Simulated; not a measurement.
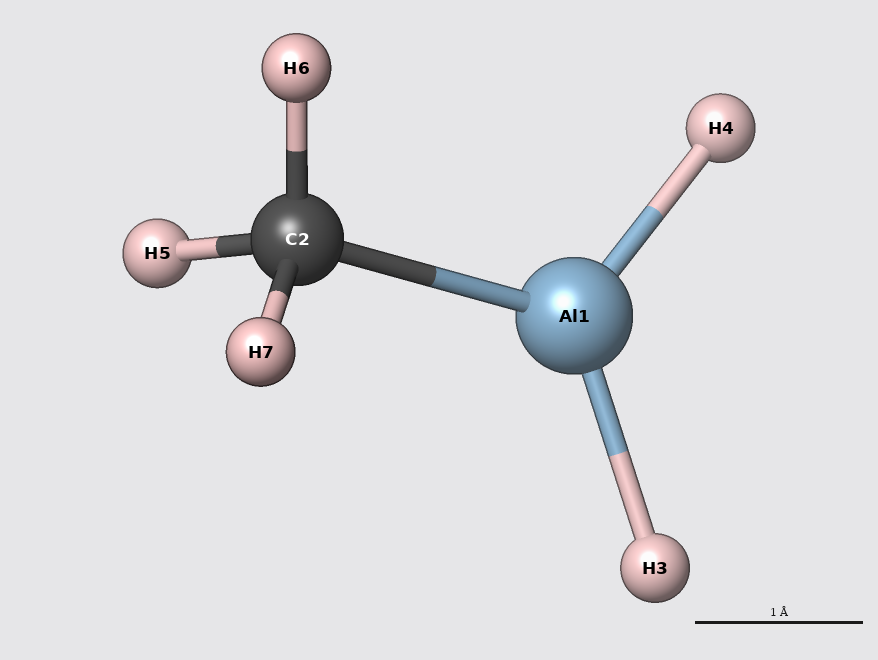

Atoms carry their numbers in the input. Computed geometry: PBE0-D4/def2-TZVP optimisation.

What is the geometry at Al1?

Answer. Al1 has 3 neighbours (C2 at 1.95, H3 at 1.59, H4 at 1.59 Å); the arrangement is trigonal planar.

What is the geometry at C2?

Answer. C2 has 4 neighbours (Al1 at 1.95, H5 at 1.10, H6 at 1.09, H7 at 1.09 Å); the arrangement is tetrahedral.

Timing: a run of the PBE0-D4/def2-TZVP relaxation behind this (7 atoms in its input) took 3.7 s of wall time on 4 threads of Arm Neoverse V2. The host was shared with other jobs. The program was a development build.
